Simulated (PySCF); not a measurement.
**C4H10Al2O2 (SMILES C#[C][AlH-]1[O+](C)[AlH2-][O+]1C): density, localisation and related maps**

Input

```
{"job": {"kind": "nmr", "xc": "PBE0", "basis": "pcSseg-1"}, "charge": 0, "multiplicity": 1}
C     -1.107075     2.492965    -2.141514
C     -0.562885     1.927552    -1.204942
Al     0.303118     1.050207     0.273500
O      1.229095    -0.442944    -0.314125
C      2.310884    -0.530314    -1.216723
Al     0.169764    -1.783749     0.438660
O     -0.787534    -0.274300     0.976268
C     -2.035182    -0.156164     1.625360
H     -1.588282     2.989547    -2.966084
H      1.064193     1.908560     1.362949
H      3.270644    -0.494305    -0.677617
H      2.256159    -1.472822    -1.783119
H      2.270199     0.301378    -1.937013
H      0.888532    -2.500221     1.663283
H     -0.604463    -2.619734    -0.672053
H     -2.572116     0.729688     1.252559
H     -1.900189    -0.063312     2.714621
H     -2.655474    -1.041470     1.417440
```

Run with:

```sh
OMP_NUM_THREADS=1 python probes_run.py task.json out
```

Geometry: PBE0-D3(BJ)/def2-SVP.

Computed with PBE0/pcSseg-1, SCF density, gas phase, non-relativistic in PySCF.

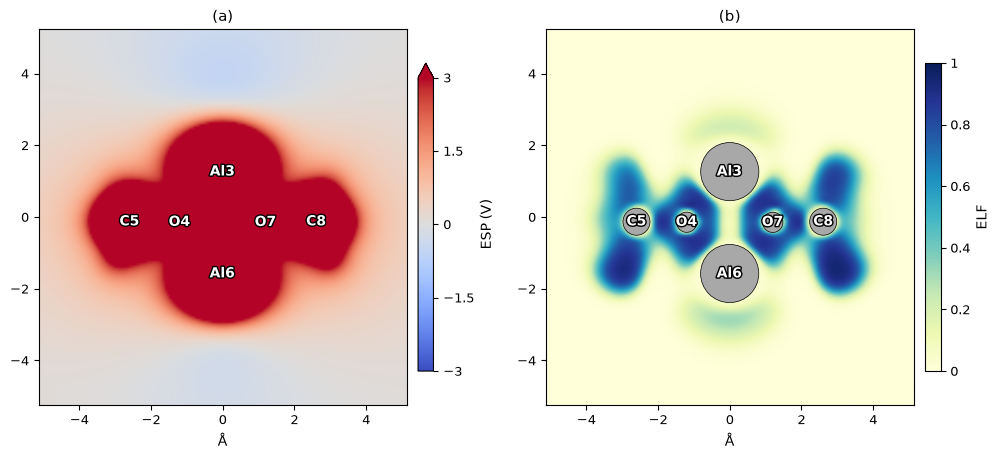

Figure 1. (a) molecular electrostatic potential; (b) ELF on the plane of atoms O4, Al3 and O7. Grey discs cover the atomic cores in the ELF map.

Describe what can be read from this map.

The section cuts through Al, O and C sites. C–O (1.41 Å): the ELF peaks at about 0.90 between the atoms, as expected for a shared but strongly polarised pair. Al–O (1.85 Å): the ELF peaks at about 0.90 in the valence shell of O, 0.6 Å from its nucleus, and is about 0.50 at the midpoint. In this plane, outside the dense part of the molecule, the potential is most negative (−0.5 V) near C2, which lies off the plane.

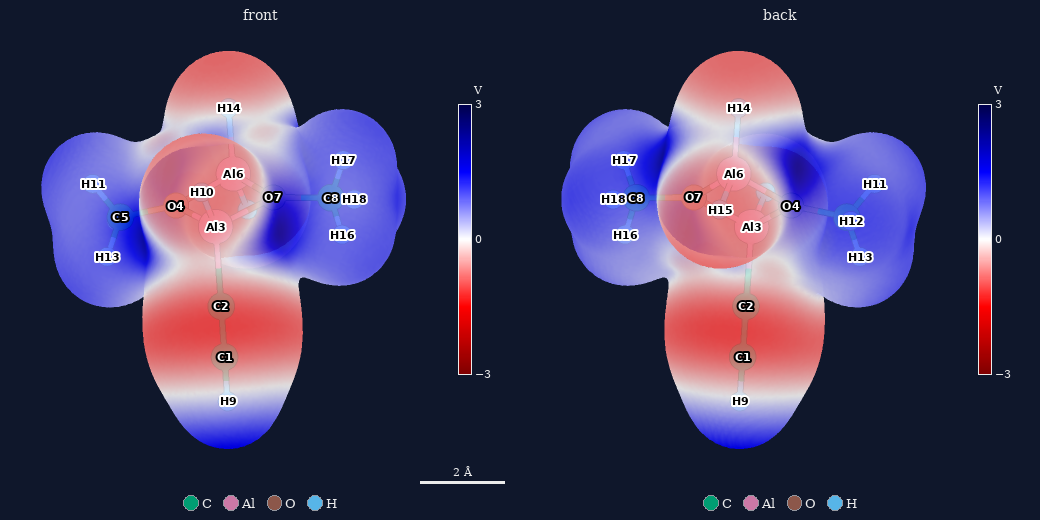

Figure 2. The molecular electrostatic potential painted on the density surface at 0.002 e/bohr³, seen from the front and from behind; the colour scale runs from red (negative) to blue (positive).

Describe the electrostatic potential map.

The most negative region (about −1.1 V, or −25 kcal/mol for a unit charge) lies over C1 and C2, the most positive (about +2.1 V, or +48 kcal/mol for a unit charge) over Al3 and Al6.

What dipole moment does the calculation give?

Its dipole moment is 0.68 D.

Cost: the PBE0/pcSseg-1 NMR shielding run behind this (18 atoms in its input) took 56 s of wall time on one thread of Arm Neoverse V1, with a peak memory of 1 GiB. The host was shared with other jobs.
